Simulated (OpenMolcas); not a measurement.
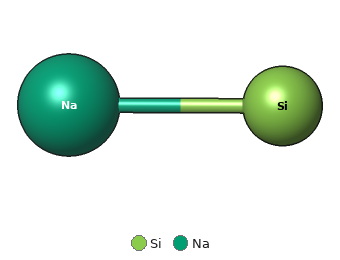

The molecule at the reference distance of 2.708 Å.

SiNa: relativistic diatomic calculation (part 1 of 2)

- system: SiNa.
- method: SA-CASSCF(5,8)/XMS-CASPT2 + RASSI spin-orbit (X2C scalar, AMFI), ANO-RCC-VTZP (OpenMolcas)

Input file:
```
&GATEWAY
Coord
2
angstrom
Si 0.0 0.0 0.0
Na 0.0 0.0 2.7080
Basis=ANO-RCC-VTZP
Group=XY
RX2C
AMFI
ANGMom
0.0 0.0 0.0
RICD
&SEWARD
&GUESSORB
&RASSCF
FileOrb=$CurrDir/o41.orb
Symmetry=1
Spin=4
nActEl=5 0 0
Inactive=6 4
RAS2=4 4
CIRoot=7 7 1
Linear
Iterations=120 100
OrbListing=Nothing
PRWF=0.15
>>COPY $Project.RasOrb $CurrDir/o41.orb
>>COPY $Project.rasscf.h5 $CurrDir/r41.h5
&CASPT2
XMultistate=all
Imaginary=0.2
IPEA=0.25
MaxIter=40
>>COPY $Project.JobMix JOB001
&RASSCF
FileOrb=$CurrDir/o42.orb
Symmetry=2
Spin=4
nActEl=5 0 0
Inactive=6 4
RAS2=4 4
CIRoot=8 8 1
Linear
Iterations=120 100
OrbListing=Nothing
PRWF=0.15
>>COPY $Project.RasOrb $CurrDir/o42.orb
>>COPY $Project.rasscf.h5 $CurrDir/r42.h5
&CASPT2
XMultistate=all
Imaginary=0.2
IPEA=0.25
MaxIter=40
>>COPY $Project.JobMix JOB002
&RASSCF
CIOnly
FileOrb=$CurrDir/ref.orb
Symmetry=1
Spin=6
nActEl=5 0 0
Inactive=6 4
RAS2=4 4
CIRoot=1 1 1
Linear
Iterations=120 100
OrbListing=Nothing
PRWF=0.15
>>COPY $Project.RasOrb $CurrDir/o61.orb
>>COPY $Project.rasscf.h5 $CurrDir/r61.h5
&CASPT2
XMultistate=all
Imaginary=0.2
IPEA=0.25
MaxIter=40
>>COPY $Project.JobMix JOB003
&RASSI
Nr of JobIphs=3 7 8 1
1 2 3 4 5 6 7
1 2 3 4 5 6 7 8
1
SpinOrbit
EJob
Omega
MEES
MESO
Properties=4
'AngMom' 3 'Mltpl  1' 1 'Mltpl  1' 2 'Mltpl  1' 3
Thrs=1.0d-4
>>COPY $Project.rassi.h5 $CurrDir/so.h5
```

The first orbital files come from an earlier step.

Launched with:
```bash
pymolcas m.inp (one call a module block, same work directory)
```

The program's output (extracts):
```
++    Wave function specifications:
      Number of closed shell electrons          20
      Number of electrons in active shells       5
      Number of inactive orbitals               10
      Number of active orbitals                  8
      Number of secondary orbitals              50
      Spin quantum number                      1.5
      State symmetry                             1
++    Orbital specifications:
      Symmetry species                           1   2
                                                 a   b
      Frozen orbitals                            0   0
      Inactive orbitals                          6   4
      Active orbitals                            4   4
      RAS2 orbitals                              4   4
      Secondary orbitals                        26  24
      Number of basis functions                 36  32
      printout of CI-coefficients larger than  0.15 for root  1
      energy=    -451.563710
      conf/sym  1111 2222     Coeff  Weight
             5  2u00 uu00  -0.92570 0.85693
            17  20u0 uu00   0.26705 0.07132
      printout of CI-coefficients larger than  0.15 for root  2
      energy=    -451.482887
      conf/sym  1111 2222     Coeff  Weight
             5  2u00 uu00  -0.20152 0.04061
             7  2u00 0uu0  -0.17667 0.03121
             8  2u00 u00u   0.17667 0.03121
            17  20u0 uu00  -0.90685 0.82238
            53  200u uu00   0.18931 0.03584
      printout of CI-coefficients larger than  0.15 for root  3
      energy=    -451.455709
      conf/sym  1111 2222     Coeff  Weight
             6  2u00 u0u0   0.61306 0.37585
             7  2u00 0uu0   0.33648 0.11322
             8  2u00 u00u   0.33648 0.11322
             9  2u00 0u0u  -0.61306 0.37585
      printout of CI-coefficients larger than  0.15 for root  4
      energy=    -451.455709
      conf/sym  1111 2222     Coeff  Weight
             6  2u00 u0u0  -0.33648 0.11322
             7  2u00 0uu0   0.61306 0.37585
             8  2u00 u00u   0.61306 0.37585
             9  2u00 0u0u   0.33648 0.11322
      printout of CI-coefficients larger than  0.15 for root  5
      energy=    -451.452693
      conf/sym  1111 2222     Coeff  Weight
             6  2u00 u0u0  -0.69817 0.48745
             9  2u00 0u0u  -0.69817 0.48745
      printout of CI-coefficients larger than  0.15 for root  6
      energy=    -451.448880
      conf/sym  1111 2222     Coeff  Weight
             5  2u00 uu00   0.19570 0.03830
             7  2u00 0uu0  -0.60743 0.36897
             8  2u00 u00u   0.60743 0.36897
            11  u200 uu00   0.34246 0.11728
            35  uud0 uu00  -0.21412 0.04585
      printout of CI-coefficients larger than  0.15 for root  7
      energy=    -451.411727
      conf/sym  1111 2222     Coeff  Weight
            17  20u0 uu00  -0.16774 0.02814
            35  uud0 uu00   0.15899 0.02528
            53  200u uu00  -0.95305 0.90831
      Natural orbitals and occupation numbers for root  1
      sym 1:   1.974856   0.992791   0.018404   0.002405
      sym 2:   0.993632   0.993632   0.012140   0.012140
      Natural orbitals and occupation numbers for root  2
      sym 1:   1.946467   0.117922   0.926795   0.005085
      sym 2:   0.967459   0.967459   0.034407   0.034407
      Natural orbitals and occupation numbers for root  3
      sym 1:   1.964696   0.998956   0.003271   0.000311
      sym 2:   0.516949   0.516949   0.499434   0.499434
      Natural orbitals and occupation numbers for root  4
      sym 1:   1.964696   0.998956   0.003271   0.000311
      sym 2:   0.516949   0.516949   0.499434   0.499434
      Natural orbitals and occupation numbers for root  5
      sym 1:   1.962796   0.998796   0.004147   0.000860
      sym 2:   0.517616   0.517616   0.499084   0.499084
      Natural orbitals and occupation numbers for root  6
      sym 1:   1.796980   1.087200   0.083064   0.007772
      sym 2:   0.694547   0.694547   0.317945   0.317945
      Natural orbitals and occupation numbers for root  7
      sym 1:   1.920399   0.078736   0.034211   0.962085
      sym 2:   0.998244   0.998244   0.004041   0.004041
      RASSCF energy for state  7                   -451.41172698
::    RASSCF root number  1 Total energy:   -451.56371016
::    RASSCF root number  2 Total energy:   -451.48288685
::    RASSCF root number  3 Total energy:   -451.45570901
::    RASSCF root number  4 Total energy:   -451.45570901
::    RASSCF root number  5 Total energy:   -451.45269348
::    RASSCF root number  6 Total energy:   -451.44887987
::    RASSCF root number  7 Total energy:   -451.41172698
      Von Neumann Entropy (Root   1) =  1.68570
++    Wave function specifications:
      Number of closed shell electrons          12
      Number of electrons in active shells       5
      Number of inactive orbitals                6
      Number of active orbitals                  8
      Number of secondary orbitals              50
      Spin quantum number                      1.5
      State symmetry                             1
      Number of CSFs                           252
      Number of CASSCF root(s) available         7
      CASPT2 state passed to geometry opt.       7
      A file JOBMIX will be created
      This is a MULTI-STATE CASSCF reference
      Number of CI roots used                    7
      These are:                                 1   2   3   4   5   6   7
      Off-diagonal elements of Heff are computed
  FINAL CASPT2 RESULT:
      Reference energy:        -451.5637101597
      E2 (Non-variational):      -0.2837613637
      Shift correction:          -0.0030916374
      E2 (Variational):          -0.2868530012
      Total energy:            -451.8505631609
      Reference weight:           0.92163
  FINAL CASPT2 RESULT:
      Reference energy:        -451.4828868508
      E2 (Non-variational):      -0.2658881868
      Shift correction:          -0.0017837175
      E2 (Variational):          -0.2676719043
      Total energy:            -451.7505587551
      Reference weight:           0.93930
  FINAL CASPT2 RESULT:
      Reference energy:        -451.4557090117
      E2 (Non-variational):      -0.2649682359
      Shift correction:          -0.0016622392
      E2 (Variational):          -0.2666304751
      Total energy:            -451.7223394868
      Reference weight:           0.93988
  FINAL CASPT2 RESULT:
      Reference energy:        -451.4557090117
      E2 (Non-variational):      -0.2646683098
      Shift correction:          -0.0016395980
      E2 (Variational):          -0.2663079077
      Total energy:            -451.7220169195
      Reference weight:           0.94026
  FINAL CASPT2 RESULT:
      Reference energy:        -451.4526934816
      E2 (Non-variational):      -0.2650343051
      Shift correction:          -0.0016874145
      E2 (Variational):          -0.2667217196
      Total energy:            -451.7194152012
      Reference weight:           0.93968
  FINAL CASPT2 RESULT:
      Reference energy:        -451.4488798684
      E2 (Non-variational):      -0.2663798982
      Shift correction:          -0.0027928165
      E2 (Variational):          -0.2691727147
      Total energy:            -451.7180525831
      Reference weight:           0.93458
  FINAL CASPT2 RESULT:
      Reference energy:        -451.4117269836
      E2 (Non-variational):      -0.2647807370
      Shift correction:          -0.0018612734
      E2 (Variational):          -0.2666420104
      Total energy:            -451.6783689940
      Reference weight:           0.93915
       Total XMS-CASPT2 energies:
::    XMS-CASPT2 Root  1     Total energy:   -451.85194218
::    XMS-CASPT2 Root  2     Total energy:   -451.75355670
::    XMS-CASPT2 Root  3     Total energy:   -451.72233951
::    XMS-CASPT2 Root  4     Total energy:   -451.72201690
::    XMS-CASPT2 Root  5     Total energy:   -451.71941520
::    XMS-CASPT2 Root  6     Total energy:   -451.71325976
::    XMS-CASPT2 Root  7     Total energy:   -451.67878485
++    Wave function specifications:
      Number of closed shell electrons          20
      Number of electrons in active shells       5
      Number of inactive orbitals               10
      Number of active orbitals                  8
      Number of secondary orbitals              50
      Spin quantum number                      1.5
      State symmetry                             2
      printout of CI-coefficients larger than  0.15 for root  1
      energy=    -451.509998
      conf/sym  1111 2222     Coeff  Weight
             2  2uu0 0u00  -0.95906 0.91980
            14  2u0u 0u00   0.17517 0.03069
      printout of CI-coefficients larger than  0.15 for root  2
      energy=    -451.509998
      conf/sym  1111 2222     Coeff  Weight
             1  2uu0 u000  -0.95906 0.91980
            13  2u0u u000   0.17517 0.03069
      printout of CI-coefficients larger than  0.15 for root  3
      energy=    -451.435209
      conf/sym  1111 2222     Coeff  Weight
            14  2u0u 0u00  -0.25569 0.06538
            61  2000 uuu0   0.25763 0.06637
            62  2000 uu0u   0.89920 0.80856
      printout of CI-coefficients larger than  0.15 for root  4
      energy=    -451.435209
      conf/sym  1111 2222     Coeff  Weight
            13  2u0u u000  -0.25569 0.06538
            61  2000 uuu0   0.89920 0.80856
            62  2000 uu0u  -0.25763 0.06637
      printout of CI-coefficients larger than  0.15 for root  5
      energy=    -451.432993
      conf/sym  1111 2222     Coeff  Weight
             2  2uu0 0u00   0.17747 0.03150
            13  2u0u u000   0.18164 0.03299
            14  2u0u 0u00   0.91325 0.83402
            62  2000 uu0u   0.25668 0.06589
      printout of CI-coefficients larger than  0.15 for root  6
      energy=    -451.432993
      conf/sym  1111 2222     Coeff  Weight
             1  2uu0 u000   0.17747 0.03150
            13  2u0u u000   0.91325 0.83402
            14  2u0u 0u00  -0.18164 0.03299
            61  2000 uuu0   0.25668 0.06589
      printout of CI-coefficients larger than  0.15 for root  7
      energy=    -451.362854
      conf/sym  1111 2222     Coeff  Weight
           106  uu00 u200  -0.73939 0.54670
           111  uu00 uud0   0.61868 0.38276
      printout of CI-coefficients larger than  0.15 for root  8
      energy=    -451.362854
      conf/sym  1111 2222     Coeff  Weight
           105  uu00 2u00  -0.73939 0.54670
           123  uu00 uu0d  -0.61868 0.38276
      Natural orbitals and occupation numbers for root  1
      sym 1:   1.962527   0.998895   0.995418   0.000996
      sym 2:   0.036312   1.000399   0.002854   0.002598
      Natural orbitals and occupation numbers for root  2
      sym 1:   1.962527   0.998895   0.995418   0.000996
      sym 2:   1.000399   0.036312   0.002598   0.002854
      Natural orbitals and occupation numbers for root  3
      sym 1:   1.935567   0.129143   0.004224   0.073728
      sym 2:   0.949734   0.999253   0.001640   0.906711
      Natural orbitals and occupation numbers for root  4
      sym 1:   1.935567   0.129143   0.004224   0.073728
      sym 2:   0.999253   0.949734   0.906711   0.001640
      Natural orbitals and occupation numbers for root  5
      sym 1:   1.959719   0.931743   0.002447   0.923299
      sym 2:   0.105093   1.000490   0.004373   0.072835
      Natural orbitals and occupation numbers for root  6
      sym 1:   1.959719   0.931743   0.002447   0.923299
      sym 2:   1.000490   0.105093   0.072835   0.004373
      Natural orbitals and occupation numbers for root  7
      sym 1:   1.013862   0.981834   0.006086   0.001399
      sym 2:   0.997044   1.676358   0.320247   0.003170
      Natural orbitals and occupation numbers for root  8
      sym 1:   1.013862   0.981834   0.006086   0.001399
      sym 2:   1.676358   0.997044   0.003170   0.320247
      RASSCF energy for state  8                   -451.36285369
::    RASSCF root number  1 Total energy:   -451.50999775
::    RASSCF root number  2 Total energy:   -451.50999775
::    RASSCF root number  3 Total energy:   -451.43520881
::    RASSCF root number  4 Total energy:   -451.43520881
::    RASSCF root number  5 Total energy:   -451.43299263
::    RASSCF root number  6 Total energy:   -451.43299263
::    RASSCF root number  7 Total energy:   -451.36285369
::    RASSCF root number  8 Total energy:   -451.36285369
      Von Neumann Entropy (Root   1) =  1.66435
++    Wave function specifications:
      Number of closed shell electrons          12
      Number of electrons in active shells       5
      Number of inactive orbitals                6
      Number of active orbitals                  8
      Number of secondary orbitals              50
      Spin quantum number                      1.5
      State symmetry                             2
      Number of CSFs                           252
      Number of CASSCF root(s) available         8
      CASPT2 state passed to geometry opt.       8
      A file JOBMIX will be created
      This is a MULTI-STATE CASSCF reference
      Number of CI roots used                    8
      These are:                                 1   2   3   4   5   6   7   8
      Off-diagonal elements of Heff are computed
  FINAL CASPT2 RESULT:
      Reference energy:        -451.5099977477
      E2 (Non-variational):      -0.2705693276
      Shift correction:          -0.0020107030
      E2 (Variational):          -0.2725800306
      Total energy:            -451.7825777783
      Reference weight:           0.93380
  FINAL CASPT2 RESULT:
      Reference energy:        -451.5099977476
      E2 (Non-variational):      -0.2705693153
      Shift correction:          -0.0020107027
      E2 (Variational):          -0.2725800179
      Total energy:            -451.7825777655
      Reference weight:           0.93380
  FINAL CASPT2 RESULT:
      Reference energy:        -451.4352088122
      E2 (Non-variational):      -0.2682797717
      Shift correction:          -0.0025075592
      E2 (Variational):          -0.2707873309
      Total energy:            -451.7059961431
      Reference weight:           0.93292
  FINAL CASPT2 RESULT:
      Reference energy:        -451.4352088119
      E2 (Non-variational):      -0.2682797598
      Shift correction:          -0.0025075571
      E2 (Variational):          -0.2707873169
      Total energy:            -451.7059961288
      Reference weight:           0.93292
  FINAL CASPT2 RESULT:
      Reference energy:        -451.4329926270
      E2 (Non-variational):      -0.2717931741
      Shift correction:          -0.0023516931
      E2 (Variational):          -0.2741448671
      Total energy:            -451.7071374941
      Reference weight:           0.93034
  FINAL CASPT2 RESULT:
      Reference energy:        -451.4329926267
      E2 (Non-variational):      -0.2717931464
      Shift correction:          -0.0023516916
      E2 (Variational):          -0.2741448380
      Total energy:            -451.7071374647
      Reference weight:           0.93034
  FINAL CASPT2 RESULT:
      Reference energy:        -451.3628536888
      E2 (Non-variational):      -0.2516470902
      Shift correction:          -0.0010209140
      E2 (Variational):          -0.2526680042
      Total energy:            -451.6155216930
      Reference weight:           0.92780
  FINAL CASPT2 RESULT:
      Reference energy:        -451.3628536881
      E2 (Non-variational):      -0.2516470862
      Shift correction:          -0.0010209139
      E2 (Variational):          -0.2526680001
      Total energy:            -451.6155216881
      Reference weight:           0.92780
       Total XMS-CASPT2 energies:
::    XMS-CASPT2 Root  1     Total energy:   -451.78297799
::    XMS-CASPT2 Root  2     Total energy:   -451.78297798
::    XMS-CASPT2 Root  3     Total energy:   -451.70686177
::    XMS-CASPT2 Root  4     Total energy:   -451.70686174
::    XMS-CASPT2 Root  5     Total energy:   -451.70557295
::    XMS-CASPT2 Root  6     Total energy:   -451.70557294
::SPIN-FREE ENERGIES:
  (Shifted by EMIN (a.u.) =       -451.8519421849)
 SF State       Relative EMIN(au)   Rel lowest level(eV)    D:o, cm**(-1)      Abs_M
     1             0.0000000000        0.0000000000              0.0000         0.0
     8             0.0689641924        1.8766112776          15135.8907         1.0
     9             0.0689642063        1.8766116556          15135.8938         1.0
     2             0.0983854860        2.6772054602          21593.1183         0.0
     3             0.1296026765        3.5266684898          28444.4997         2.0
     4             0.1299252871        3.5354471694          28515.3045         2.0
     5             0.1325269846        3.6062429664          29086.3111         0.0
     6             0.1386824216        3.7737409384          30437.2733         0.0
    10             0.1450804110        3.9478391005          31841.4697         1.0
    11             0.1450804405        3.9478399027          31841.4762         1.0
    12             0.1463692341        3.9829097625          32124.3337         1.0
    13             0.1463692485        3.9829101549          32124.3369         1.0
     7             0.1731573383        4.7118512147          38003.6430         0.0
    16             0.2139559479        5.8220379367          46957.9028         0.0
    14             0.2361217932        6.4252013153          51822.7435         1.0
    15             0.2361217977        6.4252014385          51822.7445         1.0
```

(Continued in part 2.) Outcome of the run: converged; components of a degenerate state are split by 71 cm⁻¹.

The OpenMolcas run behind this (2 atoms in its input) took 22 s of wall time on one thread of Intel Xeon 6975P-C (Granite Rapids). The host was shared, so the time is rough.
